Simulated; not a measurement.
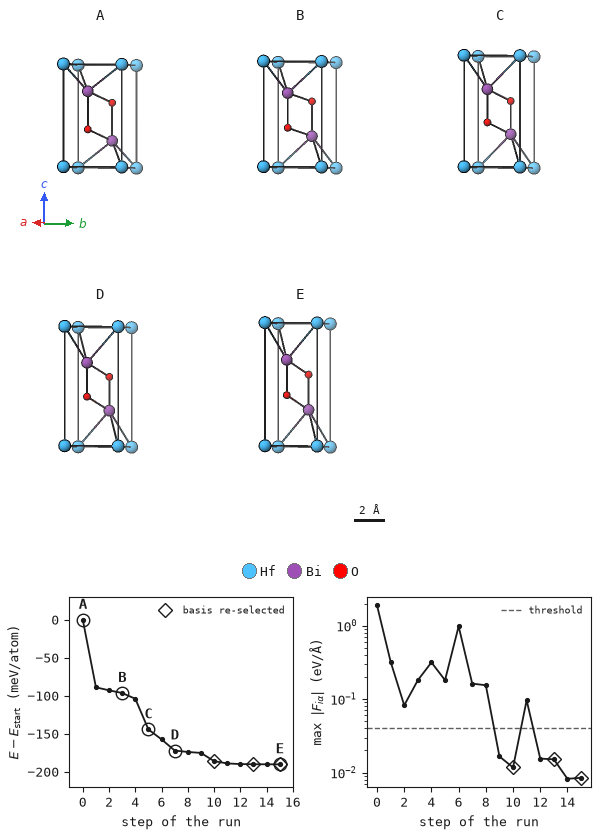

Frames of a relaxation of solid HfBi2O2 (a generated structure, set up in P-3m1) (coarse preliminary run), marked on the history of the run. A ball-and-stick model of the cell of the calculation, seen from a free direction.

The calculation used an electronic-structure code, DFT PBE, scalar-relativistic, plane waves, PAW.

Input file:
```yaml
crystal:
  lattice:
    - [4.12822896, 0.0, 0.0]
    - [-2.06411448, 3.57515115, 0.0]
    - [0.0, 0.0, 6.9887501]
  atoms:
    - { symbol: Hf, position: [0.0, 0.0, 0.0] }
    - { symbol: Bi, position: [0.33333333, 0.66666667, 0.2606] }
    - { symbol: Bi, position: [0.66666667, 0.33333333, 0.7394] }
    - { symbol: O, position: [0.33333333, 0.66666667, 0.6318] }
    - { symbol: O, position: [0.66666667, 0.33333333, 0.3682] }
basis:
  ecutwfc: 420
kpoints:
  mp_grid: { grid: [6, 6, 4] }
hamiltonian:
  xc: pbe
scf:
  occupations: { method: gaussian, width: 0.1 }
  lower_state_search: "off"
output:
  forces: true
  stress: true
  eigenvalues: true
relax:
  adjacent_minimum: "off"
  f_tol: 0.04
  max_steps: 70
  cell: { stress_tol: 0.4 }
```

Command:
```bash
dft run input.yaml --threads 1 --pin off --max-ram 2560MiB --backend cpu --events-out ev --progress --plain --runs-dir out
```

What happens along the run?

Answer. The largest moves relative to the cell, 0.39 Å, are those of O4 and O5. O4 goes along −c. Largest moves by element: O 0.39 Å, Bi 0.32 Å. Hf stays in place. The drawn cell changes as follows: a = b 4.128 → 3.691 Å (−10.6 %), c 6.989 → 8.384 Å (+20.0 %); the volume changes by −4.1 %. Among the contacts that change: Hf1–Bi2 3.000 → 3.289 Å, Bi2–O4 2.594 → 2.403 Å, Bi2–O5 2.499 → 2.342 Å. Among the angles between lasting bonds that change: Bi2–Hf1–Bi3 93.0° → 111.7°, Bi2–Hf1–Bi2 87.0° → 68.3°, Bi2–O5–Bi2 111.4° → 104.0°. The space group stays P-3m1 (No. 164). After 12 accepted moves (15 points after the start) the energy has fallen by 190 meV per atom. The largest force component goes from 1.9 to 0.0085 eV/Å. The pressure goes from 0.00 to −0.05 GPa. The SCF was repeated 3 times at an unchanged geometry on a basis and grid sized afresh for the cell, which shifted the energy by 10.8 meV per atom at most. Energy changes below include the shifts from bases selected anew. From step 0 to 3: Bi atoms move most (0.27 Å), volume +1.7 %, energy −96.2 meV per atom. From step 3 to 5: O atoms move most (0.22 Å), volume −2.1 %, energy −47.9 meV per atom. From step 5 to 7: O atoms move most (0.11 Å), volume −1.8 %, energy −27.7 meV per atom. From step 7 to 15: Bi atoms move most (0.02 Å), volume −1.9 %, energy −18.2 meV per atom.

| step | E − E(0), meV/atom | largest force component, eV/Å | pressure, GPa | volume, Å³/atom | note |
| --- | --- | --- | --- | --- | --- |
| 0 | 0.00 | 1.8845 | 0.00 | 20.629 |  |
| 1 | -88.73 | 0.3226 | 0.24 | 20.748 |  |
| 2 | -92.68 | 0.0824 | 0.08 | 20.890 |  |
| 3 | -96.23 | 0.1807 | -0.31 | 20.981 |  |
| 4 | -103.79 | 0.3159 | -0.26 | 20.915 |  |
| 5 | -144.15 | 0.1811 | -0.39 | 20.543 |  |
| 6 | -157.21 | 0.9797 | 1.17 | 20.273 |  |
| 7 | -171.86 | 0.1624 | -1.35 | 20.173 |  |
| 8 | -173.77 | 0.1544 | 1.02 | 19.580 |  |
| 9 | -175.00 | 0.0166 | 0.03 | 19.786 |  |
| 10 | -185.78 | 0.0117 | 0.65 | 19.786 | same geometry, new basis |
| 11 | -188.84 | 0.0965 | 0.01 | 19.864 |  |
| 12 | -189.69 | 0.0155 | 0.20 | 19.737 |  |
| 13 | -189.94 | 0.0151 | 0.22 | 19.737 | same geometry, new basis |
| 14 | -189.98 | 0.0082 | -0.06 | 19.786 |  |
| 15 | -190.06 | 0.0085 | -0.05 | 19.786 | same geometry, new basis |

The PBE cell relaxation behind this (5 atoms in its input) took 52 s of wall time on one thread of Intel Xeon 6975P-C (Granite Rapids), with a peak memory of 0.48 GiB. The host was shared with other jobs. The program was a development build.
